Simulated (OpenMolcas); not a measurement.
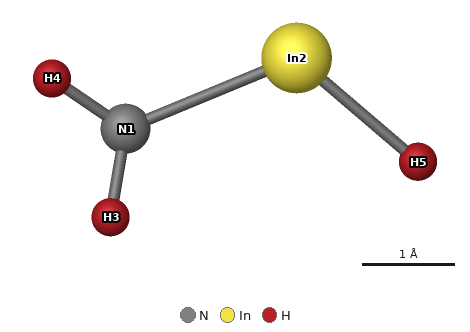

Figure 1. The structure as given in the input (ball-and-stick view, seen at a tilt; atoms are numbered from 1 in the order of the input). Sticks mark near contacts. Bond lengths as drawn: H–In 1.76 Å, H–N 1.01 Å and In–N 2.04 Å.

**InNH3: single-point calculation (part 1 of 3)**

InNH3, multiplicity 2, computed with HF/ANO-RCC-MB, ROHF, DKH2 (OpenMolcas 26.06).

The geometry comes from this level: PBE0-D4/def2-TZVP.

## The input
```
&GATEWAY
COORD=struct.xyz
BASIS=ANO-RCC-MB
GROUP=NoSym
&SEWARD
&SCF
UHF
SPIN=2
PRORBITALS=0
&RASSCF
FILEORB=$Project.UnaOrb
SPIN=2
NACTEL=1 0 0
INACTIVE=29
RAS2=1
OUTORBITALS=Canonical
ORBLISTING=Nothing
```

## File struct.xyz
```
5

N     -0.299400    -0.736500     0.264700
In     0.846600     0.946400     0.296000
H     -0.846800    -0.960800    -0.554700
H      0.017600    -1.585600     0.707600
H      0.331900     2.262600    -0.755100
```

Launch command:
```bash
export MOLCAS_MEM=1860
pymolcas step1.input > step1.log
```

## Output
```
--- Start Module: gateway ---

                                              &GATEWAY

                       available to each process: 1.9 GB of memory, 1 thread

++    Symmetry information:
      ---------------------

                    Character Table for C1

                             E
                    a        1  x, y, xy, Rz, z, xz, Ry, yz, Rx, I
--

++    Basis set information:
      ----------------------

      Basis set label: N.ANO-RCC...2S1P.

      Electronic valence basis set:
      ------------------
      Associated Effective Charge   7.000000 au
      Associated Actual Charge      7.000000 au
      Nuclear Model: Point charge

      Shell  nPrim  nBasis  Cartesian Spherical Contaminant
         s      14       2        X
         p       9       1        X

      Basis set label: IN.ANO-RCC...5S4P2D.

      Electronic valence basis set:
      ------------------
      Associated Effective Charge  49.000000 au
      Associated Actual Charge     49.000000 au
      Nuclear Model: Point charge

      Shell  nPrim  nBasis  Cartesian Spherical Contaminant
         s      22       5        X
         p      19       4        X
         d      13       2                 X

      Basis set label: H.ANO-RCC...1S.

      Electronic valence basis set:
      ------------------
      Associated Effective Charge   1.000000 au
      Associated Actual Charge      1.000000 au
      Nuclear Model: Point charge

      Shell  nPrim  nBasis  Cartesian Spherical Contaminant
         s       8       1        X
--

++    Molecular structure info:
      -------------------------

                    ************************************************
                    **** Cartesian Coordinates / bohr, angstrom ****
                    ************************************************

     Center  Label                x              y              z                     x              y              z
        1      N1              -0.565784      -1.391783       0.500211             -0.299400      -0.736500       0.264700
        2      IN2              1.599842       1.788437       0.559359              0.846600       0.946400       0.296000
        3      H3              -1.600220      -1.815649      -1.048231             -0.846800      -0.960800      -0.554700
        4      H4               0.033259      -2.996350       1.337170              0.017600      -1.585600       0.707600
        5      H5               0.627200       4.275694      -1.426932              0.331900       2.262600      -0.755100

                    ***************************************
                    *    InterNuclear Distances / bohr    *
                    ***************************************

               1 N1            2 IN2           3 H3            4 H4            5 H5
    1 N1       0.000000
    2 IN2      3.848017        0.000000
    3 H3       1.909814        5.080765        0.000000
    4 H4       1.906302        5.094444        3.122891        0.000000
    5 H5       6.103883        3.328338        6.496867        7.802285        0.000000

                    *******************************************
                    *    InterNuclear Distances / angstrom    *
                    *******************************************

               1 N1            2 IN2           3 H3            4 H4            5 H5
    1 N1       0.000000
    2 IN2      2.036283        0.000000
    3 H3       1.010630        2.688625        0.000000
    4 H4       1.008772        2.695863        1.652563        0.000000
    5 H5       3.230036        1.761281        3.437994        4.128791        0.000000

                    **************************************
                    *    Valence Bond Angles / degree    *
                    **************************************
                          Atom centers                 Phi
                      3 H3       1 N1       4 H4       109.84
--

            Nuclear Potential Energy            132.20784322 au

--- Stop Module: gateway /rc=_RC_ALL_IS_WELL_ ---

--- Start Module: seward ---

                                              &SEWARD

                       available to each process: 1.9 GB of memory, 1 thread

               SEWARD will generate:
                  Multipole Moment integrals up to order  2
                  Kinetic Energy integrals
                  Nuclear Attraction integrals (point charge)
                  One-Electron Hamiltonian integrals
                  Velocity integrals
                  Relativistic Douglas-Kroll-Hess integrals:
                    - Parametrization         : EXP
                    - DKH order of Hamiltonian: 2
                    - DKH order of Properties : 0
                         - multipole moment operators
                         - electric potential operators
                         - contact operators
                  Orbital angular momentum around (  1.3261   1.4058   0.5316 )
                  Velocity quadrupole around (  1.3261   1.4058   0.5316 )
                  Atomic mean-field integrals
                  Two-Electron Repulsion integrals

                   Integrals are discarded if absolute value <: 1.00E-14
                   Integral cutoff threshold is set to       <: 1.00E-16

            Nuclear Potential Energy            132.20784322 au

      Basis set specifications :
      Symmetry species         a
      Basis functions           35

--- Stop Module: seward /rc=_RC_ALL_IS_WELL_ ---
--- Module seward spent 4 seconds ---

--- Start Module: scf ---

                                                &SCF

                       available to each process: 1.9 GB of memory, 1 thread

++    Input section:
      --------------

      Header of the integral files:

      Cartesian coordinates in angstrom:
      -----------------------------------------------------
      No.  Label        X            Y            Z
      -----------------------------------------------------
       1   N1        -0.29940000  -0.73650000   0.26470000
       2   IN2        0.84660000   0.94640000   0.29600000
       3   H3        -0.84680000  -0.96080000  -0.55470000
       4   H4         0.01760000  -1.58560000   0.70760000
       5   H5         0.33190000   2.26260000  -0.75510000
      -----------------------------------------------------
      Nuclear repulsion energy =  132.20784322
--

++    Orbital specifications:
      -----------------------

      Symmetry species               1
                                     a
      Frozen orbitals                0
      Occupied orbitals alpha       30
      Occupied orbitals beta        29
      Secondary orbitals alpha       5
      Secondary orbitals beta        6
      Deleted orbitals               0
      Total number of orbitals      35
      Number of basis functions     35
--

      Molecular charge                           0.000

++    Optimization specifications:
      ----------------------------

      SCF Algorithm: Conventional USCF
      D(i)-D(i-1) density differences are used
      Number of density matrices in core                 5
      Maximum number of NDDO SCF iterations            400
      Maximum number of HF SCF iterations              400
      Threshold for SCF energy change             1.00E-09
      Threshold for density matrix                1.00E-04
      Threshold for Fock matrix                   1.50E-04
      Threshold for linear dependence             1.00E-09
      Threshold at which DIIS is turned on        1.50E-01
      Maximum depth in the DIIS procedure                5
      Maximum depth in the BFGS Hessian update          30
      Threshold at which QNR/C2DIIS is turned on  7.50E-02
      Threshold for Norm(delta) (QNR/C2DIIS)      1.00E-03
      All orbitals punched on: UHFORB
--

      Input vectors read from INPORB
      Orbital file label: *Guess orbitals

++ Convergence information
                               UHF SCF        iterations: Energy and convergence statistics

Iter     Tot. SCF        One-elec.       Two-elec.     Energy      Max Dij or  Max Fij      DNorm      TNorm      AccCon     Time
         Energy          Energy          Energy        Change      Delta Norm                                                in Sec.

 The total and one-electron energies are shifted by a value of      5000. a.u.

   1  -932.995600573 -3430.954633135  2365.751189339   0.00E+00    4.04E-01*   1.48E-01*    1.08E+01   5.25E+02   None         0.
   2  -933.138180871 -3430.100668257  2364.754644164  -1.43E-01*   1.99E-01*   7.63E-02*    1.83E+00   5.25E+02   EDIIS        0.
   3  -933.161455957 -3431.196305012  2365.827005833  -2.33E-02*   1.02E-01*   4.34E-02*    7.01E-01   5.25E+02   EDIIS        0.
   4  -933.167460018 -3430.491061499  2365.115758258  -6.00E-03*   2.87E-02*   1.45E-02*    4.52E-01   5.25E+02   c2DIIS       0.
   5  -933.170232161 -3430.721295995  2365.343220611  -2.77E-03*   2.35E-02*   3.77E-03*    8.92E-02   5.25E+02   QNRc2DIIS    0.
   6  -933.170353428 -3430.705510323  2365.327313673  -1.21E-04*   3.00E-02*   1.75E-03*    4.58E-02   5.25E+02   QNRc2DIIS    0.
   7  -933.170404164 -3430.710529281  2365.332281894  -5.07E-05*   2.33E-03*   5.79E-04*    5.47E-02   5.25E+02   QNRc2DIIS    0.
   8  -933.170406479 -3430.707852163  2365.329602462  -2.32E-06*   4.18E-03*   2.23E-04*    3.87E-03   5.25E+02   QNRc2DIIS    0.
   9  -933.170407820 -3430.710310255  2365.332059213  -1.34E-06*   2.18E-03*   7.10E-05     6.99E-03   5.25E+02   QNRc2DIIS    0.
  10  -933.170407994 -3430.710634596  2365.332383379  -1.74E-07*   1.99E-04    1.86E-05     3.40E-03   5.25E+02   QNRc2DIIS    0.
  11  -933.170408001 -3430.710804824  2365.332553600  -7.07E-09*   2.25E-04    1.13E-05     3.17E-04   5.25E+02   QNRc2DIIS    0.
  12  -933.170408005 -3430.710990228  2365.332739001  -3.38E-09*   9.31E-05    4.73E-06     3.42E-04   5.25E+02   QNRc2DIIS    0.
  13  -933.170408005 -3430.711039467  2365.332788240  -7.14E-10    7.04E-05    3.22E-06     1.50E-04   5.25E+02   QNRc2DIIS    0.

       Convergence after  13 Iterations
--

 *****************************************************************************************************************************
 *                                             SCF/KS-DFT Program, Final results                                             *
 *                                                       Final Results                                                       *
 *****************************************************************************************************************************

::    Total SCF energy                              -5933.1704080053
      One-electron energy                           -8430.7110394672
      Two-electron energy                            2365.3327882395
      Nuclear repulsion energy                        132.2078432224
      Kinetic energy (interpolated)                  6799.6522826024
      Virial theorem                                    0.8725696788
      Total spin, S(S+1)                                0.7565358277
      Total spin, S                                     0.5032625916
      Max non-diagonal density matrix element           0.0000307697
      Max non-diagonal Fock matrix element              0.0000055460

      No orbitals printed

++    Static properties:
      ------------------

      LoProp Charges per center

                   N1       IN2      H3       H4       H5
      Nuclear      7.0000  49.0000   1.0000   1.0000   1.0000
      Electronic  -7.5390 -48.6593  -0.8565  -0.8573  -1.0879

      Total       -0.5390   0.3407   0.1435   0.1427  -0.0879
--

      No orbitals printed

++    Molecular charges:
      ------------------

      Mulliken charges per centre
      ---------------------------

                            N1                      IN2                     H3                      H4                      H5
                     alpha        beta       alpha        beta       alpha        beta       alpha        beta       alpha        beta
      Total        3.9057      3.8500     24.6506     23.8654      0.4096      0.3978      0.4007      0.4070      0.6334      0.4798
      Total              7.7557                 48.5160                  0.8074                  0.8076                  1.1132

      Charge           -0.7557                  0.4840                  0.1926                  0.1924                 -0.1132

      Total electronic charge=   59.000000

      Total            charge=   -0.000000
--

++    Static properties:
      ------------------

      LoProp Charges per center

                   N1       IN2      H3       H4       H5
      Nuclear      7.0000  49.0000   1.0000   1.0000   1.0000
      Electronic  -7.5390 -48.6593  -0.8565  -0.8573  -1.0879

      Total       -0.5390   0.3407   0.1435   0.1427  -0.0879
--
```

The OpenMolcas run behind this (5 atoms in its input) needed 10 s (wall time) on one thread of AMD EPYC 7R43 (Zen 3). The host was shared, so the time is rough.
